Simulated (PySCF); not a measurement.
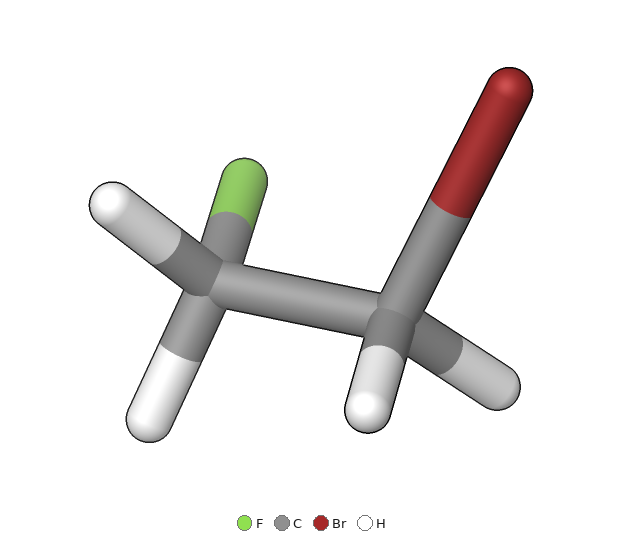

A stick model of a molecule.

The geometry was computed by an optimisation with PBE0-D3(BJ)/def2-SVP. No frequency run is at hand to confirm it as a minimum.

Description:

Formula C2H4BrF. As SMILES it reads `FCCBr`. It has no ring. Among its groups: C–F bond, C–Br bond. This geometry has C1 symmetry. Coordination: 2 C tetrahedral.

The PBE0-D3(BJ)/def2-SVP geometry optimisation behind this (8 atoms in its input) took 12 s of wall time on one thread of Arm Neoverse V2, with a peak memory of 0.38 GiB. The host was shared with other jobs, which can slow a run.
